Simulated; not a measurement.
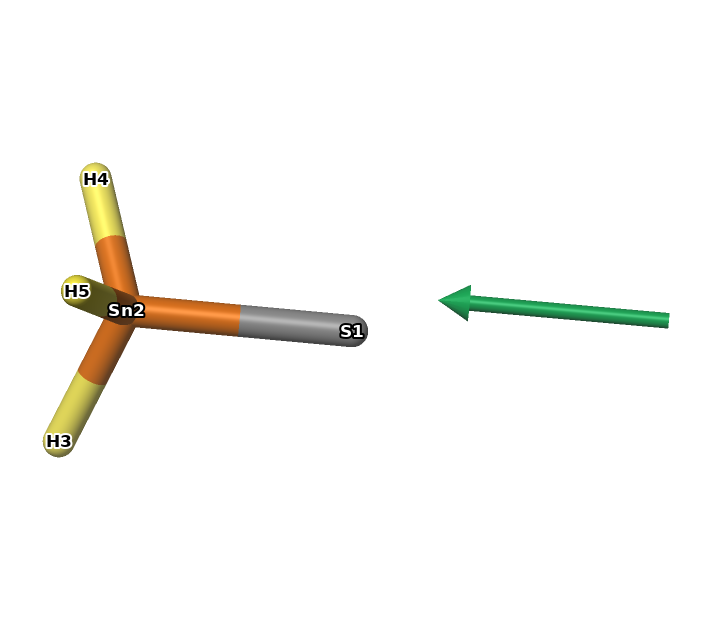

The arrow beside the molecule shows the direction of the dipole moment, from the negative to the positive end (its length means nothing). Charge 0, doublet. The geometry was computed by an optimisation with PBE0-D4/def2-TZVP. No frequency run is at hand to confirm it as a minimum. Level of theory: UKS PBE0-D4/def2-TZVP, core potentials on Sn.

How large is the dipole moment?

1.65 D; it points from the side of S1 to the side of H3, H4, H5 (the outermost atoms at the two ends).

A run of the PBE0-D4/def2-TZVP calculation behind this (5 atoms in its input) took 32 s (wall time) on 2 threads of Arm Neoverse V2. The host was shared, and the program was a development build.
